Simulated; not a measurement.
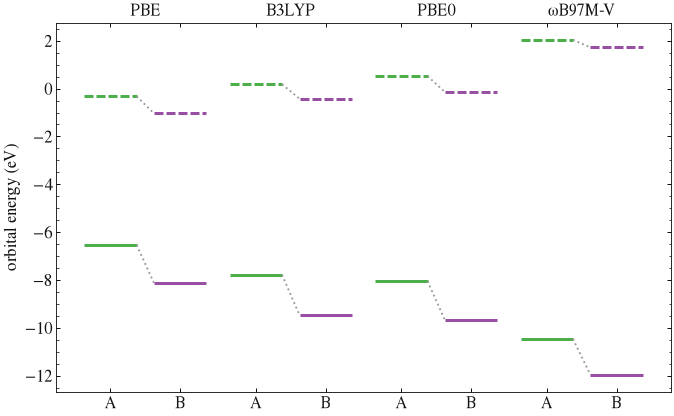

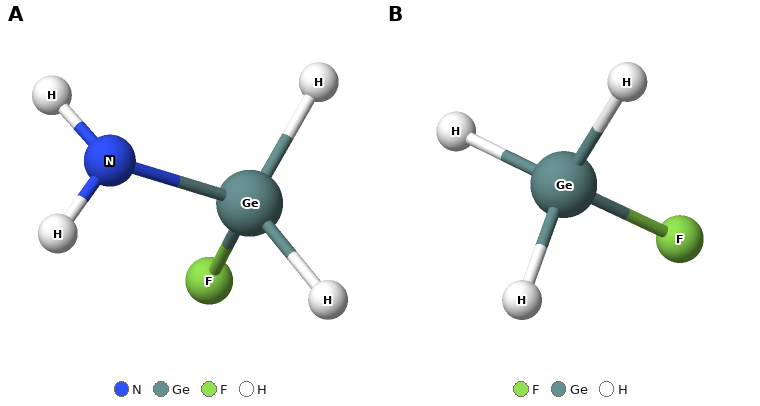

One change: A, GeNH₄F (SMILES [NH2][GeH2][F]), becomes B, GeH₃F (SMILES [F][GeH3]). NH₂ on Ge is replaced by H. HOMO (solid) and LUMO (dashed) computed in def2-TZVPP at PBE0-D4/def2-TZVP geometries, both minima by their frequencies, gas phase. Empty levels above zero depend strongly on the basis.

What does the change do to HOMO and LUMO?

PBE: the HOMO falls by 1.60 eV, the LUMO falls by 0.71 eV, and the separation goes from 6.21 to 7.10 eV. B3LYP: the HOMO falls by 1.69 eV, the LUMO falls by 0.60 eV, and the separation goes from 7.97 to 9.05 eV. PBE0: the HOMO falls by 1.64 eV, the LUMO falls by 0.66 eV, and the separation goes from 8.57 to 9.55 eV. ωB97M-V: the HOMO falls by 1.50 eV, the LUMO falls by 0.32 eV, and the separation goes from 12.51 to 13.69 eV.

Do the functionals agree on the effect?

They agree on the direction for both levels; the HOMO shift lies between −1.69 and −1.50 eV and the LUMO shift between −0.71 and −0.32 eV, while the separations themselves differ by up to 6.6 eV between functionals.
